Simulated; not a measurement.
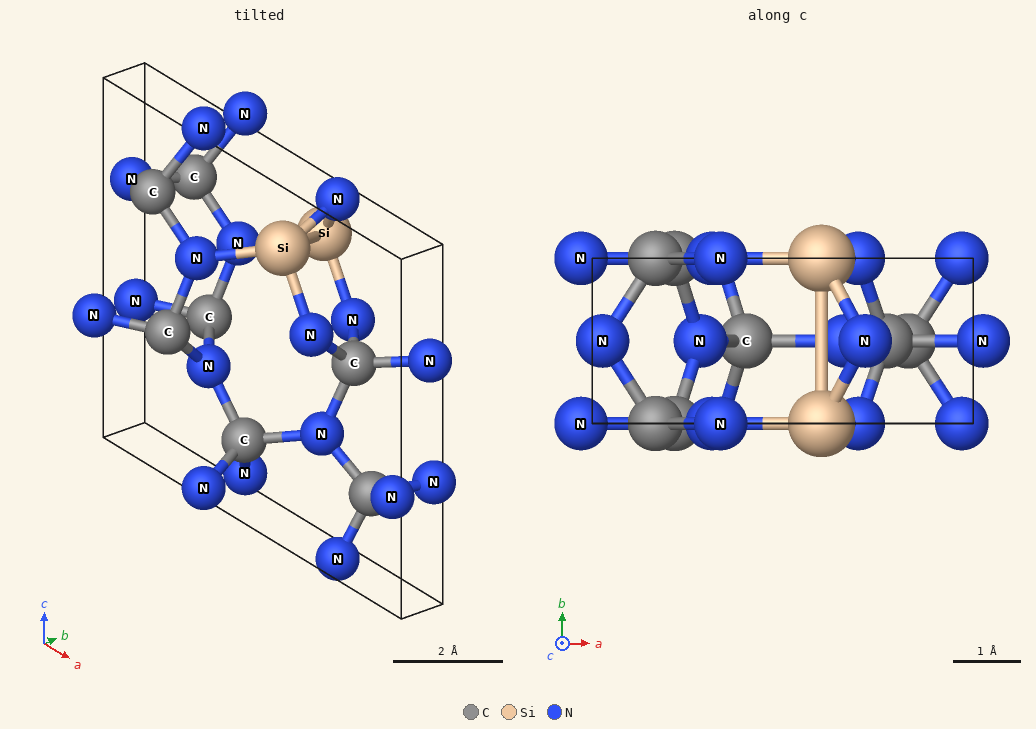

Structure drawing (ball-and-stick), viewed slightly off an axis and along the c axis. The edges of the conventional unit cell are marked.

SiC₅N₈, space group Pm (No. 6), a = 6.555 Å, b = 2.493 Å, c = 6.647 Å, α = 90.00°, β = 118.76°, γ = 90.00°. Starting structure: a structure type filled with these elements by a generator (whether the compound takes this form wasn't checked). Earlier steps of the study may have refined or changed the cell and positions. The program was used for an electronic-structure calculation on it.

This one geometry was computed with an electronic-structure code (DFT, plane waves, PAW) at four levels of theory: HSE06, PBE0, PBE and r2SCAN. It was relaxed beforehand with r2SCAN.

> Which level gives the highest pressure at this volume, and what does that say about its equilibrium volume?

Highest: PBE (5.8 GPa), which points to the largest equilibrium volume. Lowest, with the smallest volume: HSE06 (-5.2 GPa) and PBE0 (-5.3 GPa). Levels within 0.5 GPa of each other can't be told apart.

> How does the band gap change with the level of theory?

PBE: a gap of 2.81 eV, indirect; r2SCAN: a gap of 3.31 eV, indirect; HSE06: a gap of 4.28 eV, indirect; PBE0: a gap of 5.06 eV, indirect.

> Collect the results in a table.

| level | cutoff (eV) | k-mesh of the run's cell | gap (eV) | pressure (GPa) |
| --- | --- | --- | --- | --- |
| HSE06 | 420 | 4×6×4 | 4.28 | -5.2 |
| PBE0 | 420 | 4×6×4 | 5.06 | -5.3 |
| PBE | 420 | 4×10×4 | 2.81 | 5.8 |
| r2SCAN | 500 | 4×10×4 | 3.31 | 0.0 |

Gaps are taken on the k-mesh, the band path or extra points of each run.

Wall times with 14 atoms in the input: r2SCAN single point, 8.2 s; PBE band structure, 17 s; HSE06 single point, 80 s; PBE0 single point, 88 s. They ran on one NVIDIA H100 GPU, with 2 threads of AMD EPYC 7R13 (Zen 3). The times give a sense of scale, and aren't a controlled comparison. The hosts were shared with other jobs. The program was a development build.
